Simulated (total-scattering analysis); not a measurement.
# S(Q) of amorphous C₈₃H₁₇

600 atoms of amorphous C₈₃H₁₇ at 300 K were simulated by classical molecular dynamics, AIREBO (Stuart, Tutein and Harrison, J. Chem. Phys. 112, 6472 (2000)). The density is 1.87 g/cm³, the mean pressure −4.5 GPa at fixed volume. All curves are averages over 3.1 ps. How it was made: 600 atoms placed at random at 1.87 g/cm³, melted at 5000 K for 4 ps, cooled at 400 K/ps. So fast a quench leaves no time for crystals.

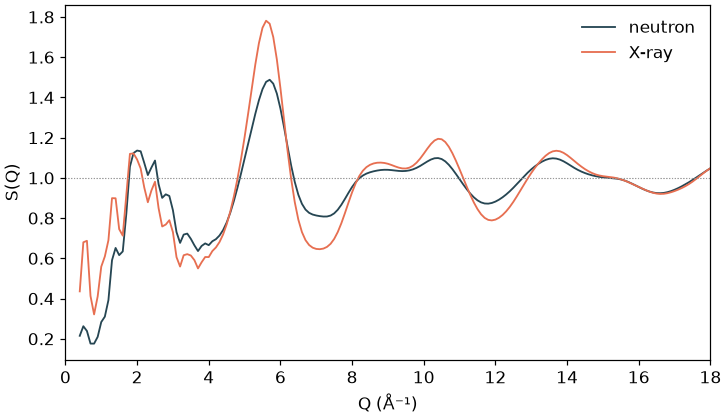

The X-ray curve is highest at Q = 5.62 Å⁻¹ (S ≈ 1.8), the neutron curve at 5.69 Å⁻¹ (S ≈ 1.5). The two differ because they weigh the pairs of atoms differently: C–C counts for 93 % with X-rays (at Q = 0, by the numbers of electrons) and 69 % with neutrons, C–H for 6 % and 29 %. For neutrons all hydrogen is taken as deuterium. The first clear peak of the X-ray curve, at 1.35 Å⁻¹, stands for a repeat length of 2π/Q = 4.65 Å.

The run (LAMMPS, dynamics of 84085 steps in all, H103C497, 600 atoms) took 24 min on 1 thread of Arm Neoverse V1, shared host.
